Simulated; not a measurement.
**H5NSi···CH4···NH3: density, localisation and related maps**

The calculation's input:

```
crystal:
  periodic: [false, false, false]
  atoms:
    - {symbol: Si, position_ang: [-1.499442, 0.508824, -1.107658]}
    - {symbol: C, position_ang: [2.486032, -0.897054, -0.931949]}
    - {symbol: H, position_ang: [-2.304289, 0.769544, -2.338971]}
    - {symbol: H, position_ang: [-0.304921, 1.385822, -1.151199]}
    - {symbol: H, position_ang: [-1.120140, -0.924361, -1.107432]}
    - {symbol: H, position_ang: [-0.571655, 0.235406, 1.714340]}
    - {symbol: N, position_ang: [-2.333619, 0.831343, 0.379753]}
    - {symbol: H, position_ang: [1.840885, -0.652068, -0.086449]}
    - {symbol: N, position_ang: [0.356227, -0.086856, 1.978159]}
    - {symbol: H, position_ang: [2.780832, -1.945768, -0.879391]}
    - {symbol: H, position_ang: [1.953103, -0.721954, -1.867241]}
    - {symbol: H, position_ang: [3.379686, -0.272357, -0.907331]}
    - {symbol: H, position_ang: [-3.117852, 0.238916, 0.610332]}
    - {symbol: H, position_ang: [-2.570227, 1.791954, 0.580749]}
    - {symbol: H, position_ang: [0.241579, -0.898511, 2.572363]}
    - {symbol: H, position_ang: [0.783600, 0.637317, 2.542028]}
basis:
  gaussian: {orbitals: def2-TZVPP}
hamiltonian: {xc: pbe0, dispersion: d4}
output: {orbitals: {seedname: orbitals}}
```

Command:

```sh
dft run in.yaml --threads 8 --pin off --events-out ev --progress --plain --max-ram 19148MiB
```

The product side of a reaction path; geometry: PBE0-D4/def2-TZVP.

Theory: RKS PBE0-D4/def2-TZVPP.

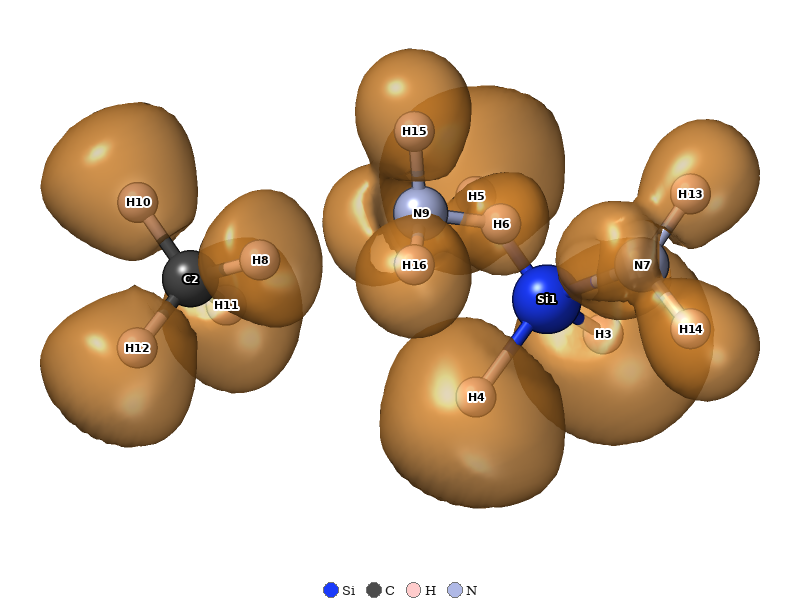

Figure 1. Isosurface of the ELF at 0.8 (orange), seen from one side. Only the valence region is drawn (cores and ρ < 0.01 e/Å³ removed).

Question: Where are the electrons localised?

Answer: At this value the surface marks out seven regions around hydrogen nuclei and two joined regions spread over several atoms (H, N), in which their bonds and any lone pairs are merged.


N7···H6 (2.29 Å): the ELF dips to about 0.05 between them; by its geometry a hydrogen bond between the two molecules, with no shared pair. Si–N (1.74 Å): the ELF peaks at about 0.90 between the atoms, as expected for a polar covalent bond.

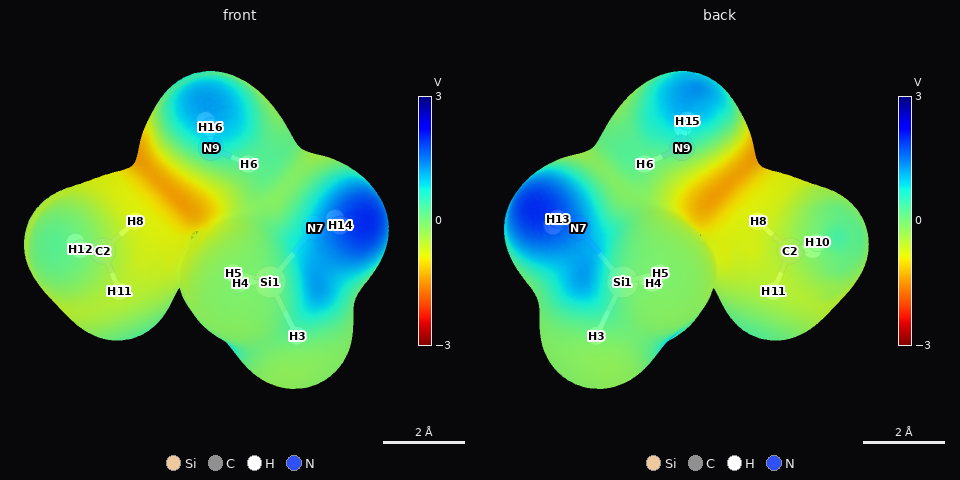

Figure 2. The electrostatic potential painted on the density surface at 0.002 e/bohr³, seen from the front and from behind; red is negative and blue positive.

Question: Describe the electrostatic potential map.

Answer: The most negative region (about −1.4 V, or −32 kcal/mol for a unit charge) lies over N9, the most positive (about +2.0 V, or +46 kcal/mol for a unit charge) over H13 and H14. N9 is a likely acceptor of a hydrogen bond.

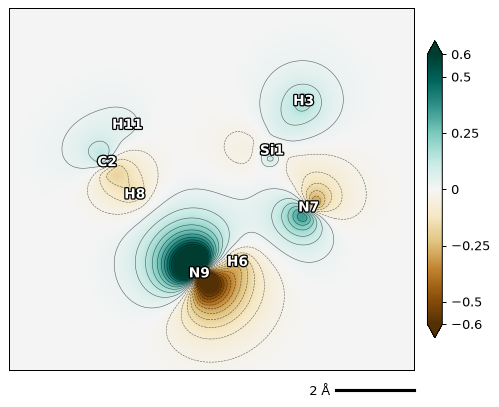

Figure 3. The HOMO on the plane of atoms H8, C2 and H11 (values in Å⁻³ᐟ²; the overall sign is arbitrary).

Question: Describe this orbital and give its energy.

Answer: It lies mainly on N9 (about 70 %); largely a lone pair of N9. Its energy is −7.25 eV.

Run time: the PBE0-D4/def2-TZVPP run behind this (16 atoms in its input) took 1.8 s (wall time) on 8 threads of Arm Neoverse V2. The host was shared, so the time is rough. The program was a development build.
